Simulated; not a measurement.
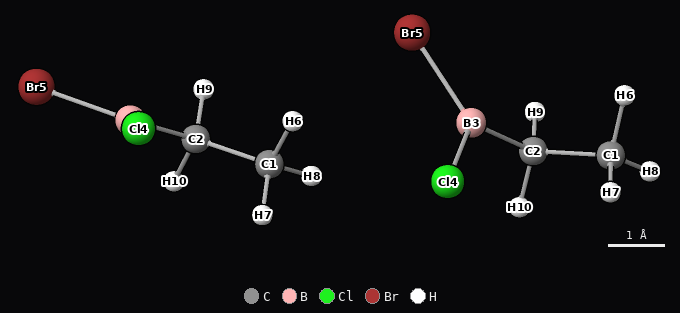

Two geometries of C$_{2}$H$_{5}$BBrCl (coarse preliminary run), drawn at one scale. One is the start of a relaxation, the other its converged end. Style: ball-and-stick. Shown from a free direction.

These are results of RKS PBE-D4/def2-SVP, not measurements. Set-up: force threshold 0.03 eV/Å; at most 200 steps.

### Which one is relaxed?

The left one is the relaxed one. The start comes from a force field. Br5 moves most after the best rigid fit: 1.22 Å. Largest moves by element: Br 1.22 Å, Cl 1.14 Å, H 0.59 Å, C 0.22 Å, B 0.07 Å. Near-neighbour distances that change, for instance: C1–H6 1.174 → 1.109 Å, B3–Cl4 1.818 → 1.762 Å, B3–Br5 1.985 → 1.931 Å, C2–B3 1.620 → 1.568 Å. Bond angles that change, for instance: H7–C1–H8 113.3° → 107.7°, C2–C1–H6 105.9° → 111.5°, C1–C2–B3 112.7° → 117.8°. Among other motions, groups turn about C2–B3 by about 60°. After 23 accepted moves (25 points after the start) the energy has fallen by 33.8 kJ/mol. The largest force component goes from 2.2 to 0.011 eV/Å. The line search rejected the trial steps at points 10, 24 of the run, counted from 0.

Timing: the run behind this (10 atoms in its input) took 36 s of wall time on 4 threads (processor not recorded). The program was a development build.
